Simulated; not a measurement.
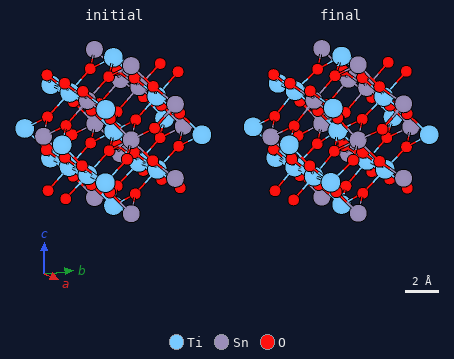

The structure of solid Ti15Sn9O48 (a generated structure, set up in P1) before (left) and after (right) a relaxation, at one scale.

Style: ball-and-stick. Shown: the atoms within 5.8 Å of the atom that moves most (axes of the cell of the calculation, reduced to other axes), slightly off an axis. Lengths and directions refer to the drawn axes.

Theory: DFT, PBEsol, PAW, plane waves. Settings: plane-wave cutoff 420 eV; k-point mesh 1 × 1 × 1; mesh shifted by (0.25, 0.25, 0.25); no spin polarisation; cell relaxed at fixed alpha, beta, gamma; force threshold 0.03 eV/Å; at most 80 steps.

Q: Describe what moved and what it gained.

A: Over 6 geometry steps the energy falls by 49.9 meV per atom. Largest force component: 2.2 eV/Å at the start, 0.02 eV/Å at the end. The pressure goes from 1.91 to 0.03 GPa. The atom that moves furthest relative to the cell is a Ti atom (0.20 Å roughly along [−1 −3 1]). Largest moves by element: Ti 0.20 Å, O 0.17 Å, Sn 0.08 Å. The volume changes by +0.5 %, with a 9.128 → 9.146 Å (+0.2 %), b 9.318 → 9.326 Å (+0.1 %), c 9.318 → 9.341 Å (+0.2 %). Some distances before and after: O–Ti 2.003 → 2.237 Å, O–Ti 2.016 → 1.838 Å, O–Ti 2.023 → 1.857 Å, O–Ti 2.034 → 1.876 Å. Bond angles that change, for instance: Ti–O–Ti 131.4° → 140.1°, O–Ti–O 92.0° → 83.6°, O–Ti–O 179.7° → 171.3°. The space group stays P1 (No. 1).

Time and hardware: the run behind this (72 atoms in its input) took 1.9 min of wall time on 7 threads of Arm Neoverse V2. The host was shared, so the time is rough. The program was a development build.
